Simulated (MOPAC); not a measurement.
# RM1 run of C4H5NO (SMILES N#CCC1CO1)

We compute a geometry optimisation of C4H5NO. 

The calculation is run with MOPAC 23.2.5.

3 further runs of the same task are left out: 3 set aside as unsound or not needed.

### 1 The molecule

C4H5NO: 11 atoms, total charge 0, spin state singlet. SMILES: `N#CCC1CO1`. All atoms were displaced at random from a relaxed shape. The run starts from this shape.

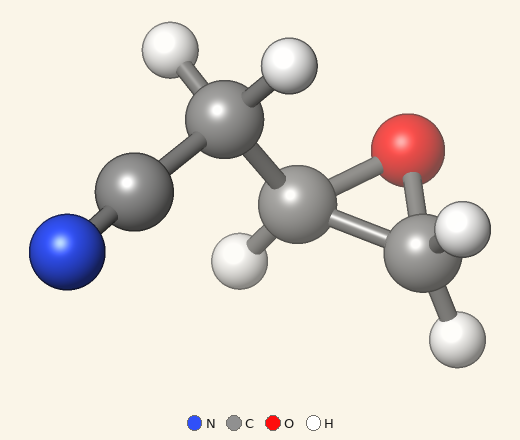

Viewed from a chosen angle; nitrogen blue, carbon grey, oxygen red, hydrogen white.

### 2 A geometry optimisation at RM1

Contents of mol.mop:

```
GRADIENTS DISP CYCLES=300 CHARGE=0 GNORM=0.01 BONDS RM1 THREADS=1 AUX(PRECISION=6)

N#CCC1CO1
N     -1.227287 1    -1.798120 1    -2.027243 1
C     -0.421326 1    -1.380799 1    -1.325158 1
C      0.577068 1    -0.791263 1    -0.418100 1
C     -0.070928 1     0.005333 1     0.692214 1
C     -0.248566 1     1.450284 1     0.576043 1
O      0.783462 1     0.891270 1     1.362529 1
H      1.156652 1    -1.611314 1     0.028521 1
H      1.274686 1    -0.172846 1    -0.977025 1
H     -0.782482 1    -0.549092 1     1.336172 1
H      0.070255 1     1.949631 1    -0.353344 1
H     -1.028380 1     1.946979 1     1.116818 1
```

Command:

```
$ mopac mol.mop
```

mol.out:

```text
MOPAC v23.2.5
RM1 CALCULATION RESULTS
[...]
 *  GNORM      - EXIT WHEN GRADIENT NORM DROPS BELOW 0.010
[...]
           Empirical Formula: C4 H5 N O  =    11 atoms
      MOLECULAR POINT GROUP   :   C1
[...]
 CYCLE:     1 TIME:   0.004 TIME LEFT:  2.00D  GRAD.:    99.315 HEAT:  25.14170
[...]
 CYCLE:    65 TIME:   0.004 TIME LEFT:  2.00D  GRAD.:     0.014 HEAT:  21.95932
[...]
     SCF FIELD WAS ACHIEVED
[...]
                              SUM =         21.95932 KCAL/MOL = FINAL HEAT OF FORMATION
          TOTAL ENERGY            =      -1095.87013 EV
          ELECTRONIC ENERGY       =      -3698.79630 EV
          CORE-CORE REPULSION     =       2602.92618 EV
          COSMO AREA              =        123.23 SQUARE ANGSTROMS
          COSMO VOLUME            =        109.18 CUBIC ANGSTROMS
          GRADIENT NORM           =          0.01424          =       0.00429 PER ATOM
          IONIZATION POTENTIAL    =         11.501428 EV
          HOMO LUMO ENERGIES (EV) =        -11.501  1.477
          NO. OF FILLED LEVELS    =         16
          MOLECULAR WEIGHT        =         83.0896         POINT GROUP:  C1
[...]
                             CARTESIAN COORDINATES
   1    N       -1.234666569    -1.740567489    -2.011020248
   2    C       -0.421464853    -1.335966419    -1.296848949
   3    C        0.598401925    -0.827575535    -0.403433344
   4    C       -0.068434483    -0.036277424     0.701215749
   5    C       -0.269307439     1.443217049     0.543204245
   6    O        0.773996772     0.905783725     1.342843939
   7    H        1.189459642    -1.668709561     0.023603619
   8    H        1.335326579    -0.219008817    -0.974410588
   9    H       -0.728964945    -0.635455726     1.357728898
  10    H        0.026667847     1.978213920    -0.369895126
  11    H       -1.076710414     1.974571138     1.066000354
           Empirical Formula: C4 H5 N O  =    11 atoms
[...]
              NET ATOMIC CHARGES AND DIPOLE CONTRIBUTIONS
  ATOM NO.   TYPE          CHARGE      No. of ELECS.   s-Pop       p-Pop
    1          N          -0.147225        5.1472     1.84761     3.29961
    2          C          -0.022304        4.0223     1.22851     2.79379
    3          C          -0.054082        4.0541     1.14220     2.91188
    4          C          -0.023172        4.0232     1.18674     2.83644
    5          C          -0.064193        4.0642     1.18263     2.88157
    6          O          -0.247579        6.2476     1.91619     4.33139
    7          H           0.110452        0.8895     0.88955
    8          H           0.111488        0.8885     0.88851
    9          H           0.127692        0.8723     0.87231
   10          H           0.103955        0.8960     0.89604
   11          H           0.104967        0.8950     0.89503
 DIPOLE           X         Y         Z       TOTAL
 POINT-CHG.     0.303     0.662     0.500     0.883
 HYBRID         0.467     0.191     0.317     0.596
 SUM            0.769     0.853     0.817     1.410
[...]
 * JOB ENDED NORMALLY *
[...]
```

Wall time 0.24 s (1 thread of Arm Neoverse V2, shared host).

The path in brief:

```
step  energy from the first frame kept (eV)  largest force (eV/Å)
   0                                 0.0000                2.3226
   3                                -0.0742                2.1737
   6                                -0.1040                1.4707
   9                                -0.1322                0.3380
  12                                -0.1356                0.2489
  15                                -0.1368                0.0694
  18                                -0.1372                0.0702
  21                                -0.1376                0.0183
  24                                -0.1377                0.0062
  27                                -0.1377                0.0145
  30                                -0.1377                0.0039
  33                                -0.1377                0.0051
  36                                -0.1377                0.0112
  39                                -0.1378                0.0113
  42                                -0.1379                0.0118
  45                                -0.1380                0.0060
  48                                -0.1380                0.0024
  51                                -0.1380                0.0131
  54                                -0.1380                0.0019
  57                                -0.1380                0.0008
  60                                -0.1378                0.0261
  63                                -0.1380                0.0004
  64                                -0.1380                0.0004
```

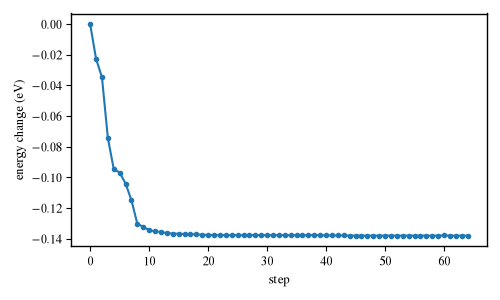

Energy along the run.

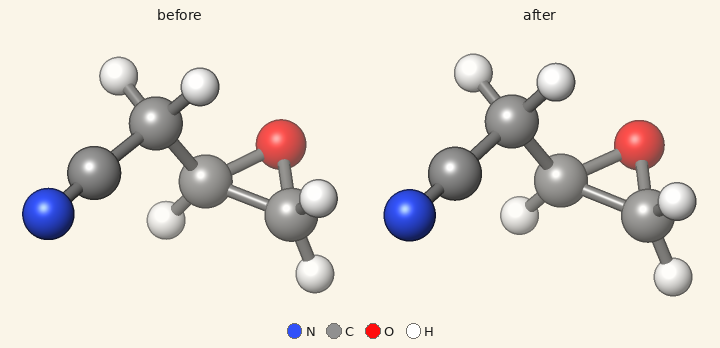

Before and after, at one scale.

After the run. Bond lengths: N1–C2 1.155 Å, C2–C3 1.448 Å, C3–C4 1.514 Å, C4–C5 1.501 Å, C4–O6 1.417 Å, C5–O6 1.420 Å, C3–H7 1.113 Å, C3–H8 1.113 Å, C4–H9 1.107 Å, C5–H10 1.099 Å, C5–H11 1.099 Å. Some angles: N1–C2–C3 179.9°, C2–C3–C4 108.9°, C3–C4–C5 119.8°, C3–C4–O6 114.6°, C5–C4–O6 58.1°, C4–C5–O6 58.0°, C4–O6–C5 63.9°, C2–C3–H7 110.2°, C2–C3–H8 110.0°, C4–C3–H7 110.4°.

### 3 Outcome

Level: RM1.

| quantity | value |
| --- | --- |
| total energy at the end | -40.27248 Eh |
| dipole moment | 1.41 D |
| HOMO energy | -11.50 eV |
| LUMO energy | 1.48 eV |
| HOMO–LUMO gap | 12.98 eV |
| heat of formation | 22.0 kcal/mol |

At the final geometry: Bond lengths: N1–C2 1.155 Å, C2–C3 1.448 Å, C3–C4 1.514 Å, C4–C5 1.501 Å, C4–O6 1.417 Å, C5–O6 1.420 Å, C3–H7 1.113 Å, C3–H8 1.113 Å, C4–H9 1.107 Å, C5–H10 1.099 Å, C5–H11 1.099 Å. Some angles: N1–C2–C3 179.9°, C2–C3–C4 108.9°, C3–C4–C5 119.8°, C3–C4–O6 114.6°, C5–C4–O6 58.1°, C4–C5–O6 58.0°, C4–O6–C5 63.9°, C2–C3–H7 110.2°, C2–C3–H8 110.0°, C4–C3–H7 110.4°. The optimisation took 64 steps and changed the energy by -0.138 eV.
